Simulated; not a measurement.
**Ta₈K₈O₂₄: geometry relaxation (part 1 of 2)**

System: Ta₈K₈O₂₄ (defect cell, 40 atoms in the cell).
Method: DFT, PBEsol, PAW, plane waves.

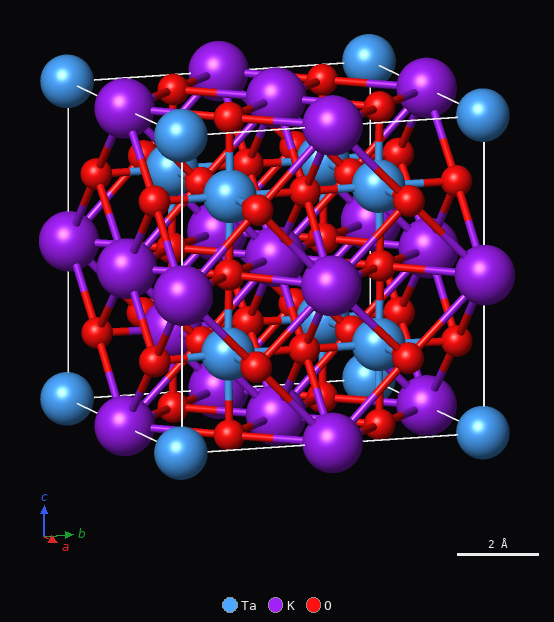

**Figure 1.** The starting structure (ball-and-stick view of the cell of the calculation, seen slightly off an axis).

Input file
```yaml
crystal:
  lattice:
    - [7.970878, 0.000000, 0.000000]
    - [0.000000, 7.970878, 0.000000]
    - [0.000000, 0.000000, 7.970878]
  atoms:
    - { symbol: Ta, position: [0.999061, 0.996742, 0.001466] }
    - { symbol: Ta, position: [0.247235, 0.250476, 0.751081] }
    - { symbol: Ta, position: [0.248830, 0.750361, 0.247865] }
    - { symbol: Ta, position: [0.252160, 0.749271, 0.747178] }
    - { symbol: Ta, position: [0.747399, 0.247774, 0.255259] }
    - { symbol: Ta, position: [0.747221, 0.253836, 0.750841] }
    - { symbol: Ta, position: [0.748022, 0.746375, 0.252775] }
    - { symbol: Ta, position: [0.748486, 0.745663, 0.751490] }
    - { symbol: K, position: [0.005202, 0.001115, 0.498374] }
    - { symbol: K, position: [0.995882, 0.499966, 0.000457] }
    - { symbol: K, position: [0.998873, 0.494927, 0.495966] }
    - { symbol: K, position: [0.500511, 0.998588, 0.001732] }
    - { symbol: K, position: [0.505424, 0.003654, 0.497724] }
    - { symbol: K, position: [0.503018, 0.499364, 0.003299] }
    - { symbol: K, position: [0.493536, 0.500003, 0.501299] }
    - { symbol: K, position: [0.251156, 0.249150, 0.247948] }
    - { symbol: O, position: [0.249343, 0.254241, 0.001815] }
    - { symbol: O, position: [0.254841, 0.247987, 0.504115] }
    - { symbol: O, position: [0.247409, 0.748865, 0.000387] }
    - { symbol: O, position: [0.251217, 0.750773, 0.500803] }
    - { symbol: O, position: [0.748044, 0.252173, 0.998575] }
    - { symbol: O, position: [0.749048, 0.250582, 0.503918] }
    - { symbol: O, position: [0.749249, 0.748863, 0.000506] }
    - { symbol: O, position: [0.750561, 0.751597, 0.500230] }
    - { symbol: O, position: [0.996928, 0.247246, 0.255712] }
    - { symbol: O, position: [0.000290, 0.250196, 0.750359] }
    - { symbol: O, position: [0.997382, 0.749920, 0.251862] }
    - { symbol: O, position: [0.000100, 0.751603, 0.746997] }
    - { symbol: O, position: [0.502448, 0.250871, 0.249953] }
    - { symbol: O, position: [0.500990, 0.249839, 0.751801] }
    - { symbol: O, position: [0.498447, 0.748877, 0.251442] }
    - { symbol: O, position: [0.497352, 0.746052, 0.746439] }
    - { symbol: O, position: [0.250994, 0.001643, 0.251515] }
    - { symbol: O, position: [0.245975, 0.000467, 0.751372] }
    - { symbol: O, position: [0.252346, 0.500024, 0.254752] }
    - { symbol: O, position: [0.254621, 0.498545, 0.751998] }
    - { symbol: O, position: [0.751295, 0.003612, 0.247173] }
    - { symbol: O, position: [0.748781, 0.003475, 0.751021] }
    - { symbol: O, position: [0.748844, 0.499364, 0.253583] }
    - { symbol: O, position: [0.748197, 0.501733, 0.750156] }
  symmetry: { detect: false }
kpoints:
  mp_grid: { grid: [1, 1, 1], shift: [0.25, 0.25, 0.25] }
hamiltonian:
  xc: pbesol
scf:
  occupations: { method: fermi_dirac, width: 0.01 }
relax:
  f_tol: 0.03
  max_steps: 80
  escape_saddle: false
  adjacent_minimum: "off"
output:
  forces: true
  eigenvalues: true
  populations: true
```

Launched with:
```bash
dft run in.yaml --threads 8 --pin off --max-ram 13300MiB --runs-dir r --events-out ev --progress --plain
```

Log
```
Pseudopotentials: kind: paw
Functional definition: PBEsol
  exchange = pbesol_x
  correlation = pbesol_c
Crystal: 40 atoms, lattice volume = 506.429 Å³
Basis set: ecut = 420 eV, 9843 PW (Γ), exchange–correlation on 108×108×108 points (8 copies of the dense FFT grid, shifted against one another)
Bands: 200, of which v1, the nominal top of the filled ones, is band 160 counted from 1 (159 counted from 0)
Symmetry: 1 space group operations
k-points: 1
Non-local potential: Ta, projectors of the file, l = 0: 3, l = 1: 2, l = 2: 2, l = 3: 1
Non-local potential: K, projectors of the file, l = 0: 3, l = 1: 2, l = 2: 2
Non-local potential: O, projectors of the file, l = 0: 2, l = 1: 2, l = 2: 1
PAW form: soft (Blöchl's): semilocal exchange-correlation on the pseudo side does not see the compensation charge
PAW frozen core: Ta, regenerated for the run's functional, and the local potential with it (the file was generated under x = pbe(κ = 0.804, μ = 0.2195149727645171), c = pbe(β = 0.06672455060314922))
PAW frozen core: K, regenerated for the run's functional, and the local potential with it (the file was generated under x = pbe(κ = 0.804, μ = 0.2195149727645171), c = pbe(β = 0.06672455060314922))
PAW frozen core: O, regenerated for the run's functional, and the local potential with it (the file was generated under x = pbe(κ = 0.804, μ = 0.2195149727645171), c = pbe(β = 0.06672455060314922))
PAW one-centre angular grid: Ta, 590 points (default); XC on 64 Gauss nodes
PAW one-centre angular grid: K, 110 points (default); XC on 64 Gauss nodes
PAW one-centre angular grid: O, 110 points (default); XC on 64 Gauss nodes
Initial density: superposition of atomic densities (neutral atoms: chi_scale 0, normalization atom), corrected by the library's trained network
Initial wavefunctions: pseudopotential atomic-orbital guess
Functional: x = pbesol(κ = 0.804, μ = 0.12345679012345678), c = pbesol(β = 0.046)
SCF iter   1: F=—  HF=-104066.241324 eV  |F-HF|=—  |Δ(HF+E_count)|=         —  Δρ=6.49e-2  dr2=5.46e1  ethr=1.77e-3  ⟨swp⟩=6.0  Hψ=829  notcnv=0  defer=4
preconditioner: auto → LDOS  [insulator: Δε(μ)=0.049 eV  Ē_g=12.144 eV  σ=0.010 eV  W_gap=0.84  n_scr=146 (ndim 8)  ℏωp=25.7 eV  f_vac=0.011  D(μ)=30.02/eV (n_scr^D=304)  ε∞_Penn≈5.5  β→1.0]
SCF iter   2: F=—  HF=-104067.898088 eV  |F-HF|=—  |Δ(HF+E_count)|=    1.66e0  Δρ=5.06e-2  dr2=1.92e1  ethr=1.77e-3  ⟨swp⟩=3.0  Hψ=404  notcnv=0  defer=32
preconditioner: auto → Resta (q_TF=auto, 2.527 Å⁻¹)  ε∞=5.2  [insulator: Δε(μ)=0.610 eV  Ē_g=12.536 eV  σ=0.010 eV  W_gap=1.00  n_scr=146 (ndim 8)  ℏωp=25.7 eV  f_vac=0.009  D(μ)=0.00/eV (n_scr^D=0)  ε∞_Penn≈5.2  β→0.5]
SCF iter   3: F=—  HF=-104067.375373 eV  |F-HF|=—  |Δ(HF+E_count)|=   5.23e-1  Δρ=3.76e-2  dr2=1.70e1  ethr=1.77e-3  ⟨swp⟩=2.0  Hψ=336  notcnv=0  defer=32
SCF iter   4: F=—  HF=-104066.369451 eV  |F-HF|=—  |Δ(HF+E_count)|=    1.01e0  Δρ=2.75e-2  dr2=1.04e1  ethr=1.77e-3  ⟨swp⟩=2.0  Hψ=238  notcnv=0  defer=30
SCF iter   5: F=—  HF=-104065.650437 eV  |F-HF|=—  |Δ(HF+E_count)|=   7.19e-1  Δρ=1.89e-2  dr2=4.61e0  ethr=1.77e-3  ⟨swp⟩=2.0  Hψ=173  notcnv=0  defer=30
SCF iter   6: F=—  HF=-104066.662539 eV  |F-HF|=—  |Δ(HF+E_count)|=    1.01e0  Δρ=7.56e-2  dr2=8.20e1  ethr=1.44e-3  ⟨swp⟩=2.0  Hψ=242  notcnv=0  defer=31  recentre
SCF iter   7: F=—  HF=-104066.475377 eV  |F-HF|=—  |Δ(HF+E_count)|=   1.87e-1  Δρ=7.13e-2  dr2=7.24e1  ethr=1.44e-3  ⟨swp⟩=1.0  Hψ=169  notcnv=0  defer=31
SCF iter   8: F=—  HF=-104067.468518 eV  |F-HF|=—  |Δ(HF+E_count)|=   9.93e-1  Δρ=8.14e-2  dr2=9.56e1  ethr=1.44e-3  ⟨swp⟩=2.0  Hψ=170  notcnv=0  defer=31
SCF iter   9: F=—  HF=-104065.840623 eV  |F-HF|=—  |Δ(HF+E_count)|=    1.63e0  Δρ=6.16e-2  dr2=4.72e1  ethr=1.44e-3  ⟨swp⟩=2.0  Hψ=233  notcnv=0  defer=31
SCF iter  10: F=—  HF=-104065.637325 eV  |F-HF|=—  |Δ(HF+E_count)|=   2.03e-1  Δρ=1.84e-2  dr2=4.92e0  ethr=1.44e-3  ⟨swp⟩=2.0  Hψ=176  notcnv=0  defer=31
SCF iter  11: F=—  HF=-104065.447864 eV  |F-HF|=—  |Δ(HF+E_count)|=   1.89e-1  Δρ=9.48e-3  dr2=1.03e0  ethr=1.44e-3  ⟨swp⟩=1.0  Hψ=169  notcnv=0  defer=31
SCF iter  12: F=—  HF=-104065.515216 eV  |F-HF|=—  |Δ(HF+E_count)|=   6.74e-2  Δρ=4.18e-2  dr2=2.05e1  ethr=3.22e-4  ⟨swp⟩=2.0  Hψ=232  notcnv=0  defer=31  recentre
SCF iter  13: F=—  HF=-104065.442624 eV  |F-HF|=—  |Δ(HF+E_count)|=   7.26e-2  Δρ=9.60e-3  dr2=1.16e0  ethr=3.22e-4  ⟨swp⟩=2.0  Hψ=169  notcnv=0  defer=31
SCF iter  14: F=—  HF=-104065.425222 eV  |F-HF|=—  |Δ(HF+E_count)|=   1.74e-2  Δρ=7.26e-3  dr2=4.91e-1  ethr=3.22e-4  ⟨swp⟩=1.0  Hψ=168  notcnv=0  defer=31
SCF iter  15: F=—  HF=-104065.436908 eV  |F-HF|=—  |Δ(HF+E_count)|=   1.17e-2  Δρ=9.79e-3  dr2=1.32e0  ethr=1.53e-4  ⟨swp⟩=1.0  Hψ=168  notcnv=0  defer=31  recentre
SCF iter  16: F=—  HF=-104065.445403 eV  |F-HF|=—  |Δ(HF+E_count)|=   8.50e-3  Δρ=1.11e-2  dr2=1.74e0  ethr=1.53e-4  ⟨swp⟩=1.0  Hψ=168  notcnv=0  defer=31
SCF iter  17: F=—  HF=-104065.507709 eV  |F-HF|=—  |Δ(HF+E_count)|=   6.23e-2  Δρ=1.52e-2  dr2=3.24e0  ethr=1.53e-4  ⟨swp⟩=1.0  Hψ=168  notcnv=0  defer=31
SCF iter  18: F=—  HF=-104065.455150 eV  |F-HF|=—  |Δ(HF+E_count)|=   5.26e-2  Δρ=1.22e-2  dr2=2.06e0  ethr=1.53e-4  ⟨swp⟩=1.0  Hψ=230  notcnv=0  defer=31
SCF iter  19: F=—  HF=-104065.482807 eV  |F-HF|=—  |Δ(HF+E_count)|=   2.77e-2  Δρ=1.39e-2  dr2=2.58e0  ethr=1.53e-4  ⟨swp⟩=1.0  Hψ=168  notcnv=0  defer=31
SCF iter  20: F=—  HF=-104065.456391 eV  |F-HF|=—  |Δ(HF+E_count)|=   2.64e-2  Δρ=1.25e-2  dr2=2.15e0  ethr=1.53e-4  ⟨swp⟩=1.0  Hψ=168  notcnv=0  defer=31
Mixer restart at iter 44: flushing history
iteration 44: the SCF's residuals had fallen too slowly under its mixing. It goes on by minimising its free energy, and can end on another state than longer mixing would; under `scf.algorithm: density_mixing` no SCF does so, but by `scf.convergence.dm_fallback`
relax step   1: F+E_penalty+E_count = -104065.42521074 eV  Δ(F+E_penalty+E_count) = +0.000e0 eV  max|allowed force component| = 7.379e0 eV/Å  Δτ_max = 0.0000 Å  (50 SCF iters, dr2 threshold 2.25e-5 eV, accepted)
Initial density: handed on by an earlier stage of this run
Initial wavefunctions: those handed on with the density
preconditioner: auto → Resta (q_TF=auto, 2.527 Å⁻¹)  ε∞=5.1  [insulator: Δε(μ)=1.683 eV  Ē_g=12.648 eV  σ=0.010 eV  W_gap=1.00  n_scr=146 (ndim 8)  ℏωp=25.7 eV  f_vac=0.010  D(μ)=0.00/eV (n_scr^D=0)  ε∞_Penn≈5.1]
relax step   2: F+E_penalty+E_count = -104071.36806712 eV  Δ(F+E_penalty+E_count) = -5.943e0 eV  max|allowed force component| = 3.067e0 eV/Å  Δτ_max = 0.1960 Å  (8 SCF iters, dr2 threshold 1.00e-4 eV, accepted)
preconditioner: auto → Resta (q_TF=auto, 2.527 Å⁻¹)  ε∞=5.1  [insulator: Δε(μ)=1.466 eV  Ē_g=12.738 eV  σ=0.010 eV  W_gap=1.00  n_scr=146 (ndim 8)  ℏωp=25.7 eV  f_vac=0.012  D(μ)=0.00/eV (n_scr^D=0)  ε∞_Penn≈5.1]
relax step   3: F+E_penalty+E_count = -104074.43366755 eV  Δ(F+E_penalty+E_count) = -3.066e0 eV  max|allowed force component| = 3.390e0 eV/Å  Δτ_max = 0.1973 Å  (7 SCF iters, dr2 threshold 1.00e-4 eV, accepted)
preconditioner: auto → Resta (q_TF=auto, 2.527 Å⁻¹)  ε∞=5.0  [insulator: Δε(μ)=2.183 eV  Ē_g=12.896 eV  σ=0.010 eV  W_gap=1.00  n_scr=146 (ndim 8)  ℏωp=25.7 eV  f_vac=0.013  D(μ)=0.00/eV (n_scr^D=0)  ε∞_Penn≈5.0]
relax step   4: F+E_penalty+E_count = -104077.36896171 eV  Δ(F+E_penalty+E_count) = -2.935e0 eV  max|allowed force component| = 2.971e0 eV/Å  Δτ_max = 0.1912 Å  (7 SCF iters, dr2 threshold 1.00e-4 eV, accepted)
preconditioner: auto → Resta (q_TF=auto, 2.527 Å⁻¹)  ε∞=4.8  [insulator: Δε(μ)=3.064 eV  Ē_g=13.153 eV  σ=0.010 eV  W_gap=1.00  n_scr=146 (ndim 8)  ℏωp=25.7 eV  f_vac=0.016  D(μ)=0.00/eV (n_scr^D=0)  ε∞_Penn≈4.8]
relax step   5: F+E_penalty+E_count = -104079.15279958 eV  Δ(F+E_penalty+E_count) = -1.784e0 eV  max|allowed force component| = 2.833e0 eV/Å  Δτ_max = 0.1974 Å  (7 SCF iters, dr2 threshold 1.00e-4 eV, accepted)
preconditioner: auto → Resta (q_TF=auto, 2.527 Å⁻¹)  ε∞=4.8  [insulator: Δε(μ)=2.953 eV  Ē_g=13.123 eV  σ=0.010 eV  W_gap=1.00  n_scr=146 (ndim 8)  ℏωp=25.7 eV  f_vac=0.016  D(μ)=0.00/eV (n_scr^D=0)  ε∞_Penn≈4.8]
relax step   6: F+E_penalty+E_count = -104079.99585435 eV  Δ(F+E_penalty+E_count) = -8.431e-1 eV  max|allowed force component| = 9.562e-1 eV/Å  Δτ_max = 0.2000 Å  (7 SCF iters, dr2 threshold 1.00e-4 eV, accepted)
preconditioner: auto → Resta (q_TF=auto, 2.527 Å⁻¹)  ε∞=4.9  [insulator: Δε(μ)=2.837 eV  Ē_g=12.916 eV  σ=0.010 eV  W_gap=1.00  n_scr=146 (ndim 8)  ℏωp=25.6 eV  f_vac=0.015  D(μ)=0.00/eV (n_scr^D=0)  ε∞_Penn≈4.9]
relax step   7: F+E_penalty+E_count = -104080.32550235 eV  Δ(F+E_penalty+E_count) = -3.296e-1 eV  max|allowed force component| = 7.158e-1 eV/Å  Δτ_max = 0.1946 Å  (7 SCF iters, dr2 threshold 1.00e-4 eV, accepted)
preconditioner: auto → Resta (q_TF=auto, 2.527 Å⁻¹)  ε∞=4.9  [insulator: Δε(μ)=2.903 eV  Ē_g=12.944 eV  σ=0.010 eV  W_gap=1.00  n_scr=146 (ndim 8)  ℏωp=25.6 eV  f_vac=0.017  D(μ)=0.00/eV (n_scr^D=0)  ε∞_Penn≈4.9]
relax step   8: F+E_penalty+E_count = -104080.80716787 eV  Δ(F+E_penalty+E_count) = -4.817e-1 eV  max|allowed force component| = 1.099e0 eV/Å  Δτ_max = 0.2000 Å  (7 SCF iters, dr2 threshold 5.84e-5 eV, accepted)
preconditioner: auto → Resta (q_TF=auto, 2.527 Å⁻¹)  ε∞=4.9  [insulator: Δε(μ)=3.101 eV  Ē_g=12.970 eV  σ=0.010 eV  W_gap=1.00  n_scr=146 (ndim 8)  ℏωp=25.6 eV  f_vac=0.019  D(μ)=0.00/eV (n_scr^D=0)  ε∞_Penn≈4.9]
relax step   9: F+E_penalty+E_count = -104081.33576513 eV  Δ(F+E_penalty+E_count) = -5.286e-1 eV  max|allowed force component| = 7.640e-1 eV/Å  Δτ_max = 0.1935 Å  (7 SCF iters, dr2 threshold 1.00e-4 eV, accepted)
preconditioner: auto → Resta (q_TF=auto, 2.527 Å⁻¹)  ε∞=4.9  [insulator: Δε(μ)=3.064 eV  Ē_g=12.975 eV  σ=0.010 eV  W_gap=1.00  n_scr=146 (ndim 8)  ℏωp=25.6 eV  f_vac=0.019  D(μ)=0.00/eV (n_scr^D=0)  ε∞_Penn≈4.9]
relax step  10: F+E_penalty+E_count = -104081.79921808 eV  Δ(F+E_penalty+E_count) = -4.635e-1 eV  max|allowed force component| = 5.447e-1 eV/Å  Δτ_max = 0.2000 Å  (7 SCF iters, dr2 threshold 1.00e-4 eV, accepted)
preconditioner: auto → Resta (q_TF=auto, 2.527 Å⁻¹)  ε∞=4.9  [insulator: Δε(μ)=3.032 eV  Ē_g=12.970 eV  σ=0.010 eV  W_gap=1.00  n_scr=146 (ndim 8)  ℏωp=25.6 eV  f_vac=0.020  D(μ)=0.00/eV (n_scr^D=0)  ε∞_Penn≈4.9]
relax step  11: F+E_penalty+E_count = -104081.95076139 eV  Δ(F+E_penalty+E_count) = -1.515e-1 eV  max|allowed force component| = 1.473e0 eV/Å  Δτ_max = 0.1946 Å  (7 SCF iters, dr2 threshold 1.00e-4 eV, accepted)
preconditioner: auto → Resta (q_TF=auto, 2.527 Å⁻¹)  ε∞=4.9  [insulator: Δε(μ)=3.077 eV  Ē_g=12.979 eV  σ=0.010 eV  W_gap=1.00  n_scr=146 (ndim 8)  ℏωp=25.6 eV  f_vac=0.018  D(μ)=0.00/eV (n_scr^D=0)  ε∞_Penn≈4.9]
relax step  12: F+E_penalty+E_count = -104082.17225403 eV  Δ(F+E_penalty+E_count) = -2.215e-1 eV  max|allowed force component| = 1.678e-1 eV/Å  Δτ_max = 0.2000 Å  (7 SCF iters, dr2 threshold 1.00e-4 eV, accepted)
preconditioner: auto → Resta (q_TF=auto, 2.527 Å⁻¹)  ε∞=4.9  [insulator: Δε(μ)=3.059 eV  Ē_g=12.986 eV  σ=0.010 eV  W_gap=1.00  n_scr=146 (ndim 8)  ℏωp=25.6 eV  f_vac=0.019  D(μ)=0.00/eV (n_scr^D=0)  ε∞_Penn≈4.9]
relax step  13: F+E_penalty+E_count = -104082.20329915 eV  Δ(F+E_penalty+E_count) = -3.105e-2 eV  max|allowed force component| = 9.645e-2 eV/Å  Δτ_max = 0.1712 Å  (8 SCF iters, dr2 threshold 1.76e-6 eV, accepted)
preconditioner: auto → Resta (q_TF=auto, 2.527 Å⁻¹)  ε∞=4.9  [insulator: Δε(μ)=3.091 eV  Ē_g=12.993 eV  σ=0.010 eV  W_gap=1.00  n_scr=146 (ndim 8)  ℏωp=25.6 eV  f_vac=0.018  D(μ)=0.00/eV (n_scr^D=0)  ε∞_Penn≈4.9]
SCF iter   9: F=-104082.211685 eV  HF=-104082.211685 eV  |F-HF|=1.01e-8  |Δ(HF+E_count)|=   1.78e-8  Δρ=1.73e-6  dr2=1.64e-8  ethr=3.13e-11  ⟨swp⟩=13.0  Hψ=911  notcnv=0
SCF 14 converged in 9 iterations: F = -104082.211685 eV  dr2 = 1.64e-8
  greatest PAW one-centre occupation: 1.000 electrons in one spin orbital (limit 2), on the Ta atom at site 0 (counted from 0), in its partial waves of l = 0
relax step  14: F+E_penalty+E_count = -104082.21168502 eV  Δ(F+E_penalty+E_count) = -8.386e-3 eV  max|allowed force component| = 6.139e-2 eV/Å  Δτ_max = 0.0519 Å  (9 SCF iters, accepted)
```

Timing: the PBEsol relaxation behind this (40 atoms in its input) took 91 s on 8 threads of Arm Neoverse V1. The host was shared, and the program was a development build.
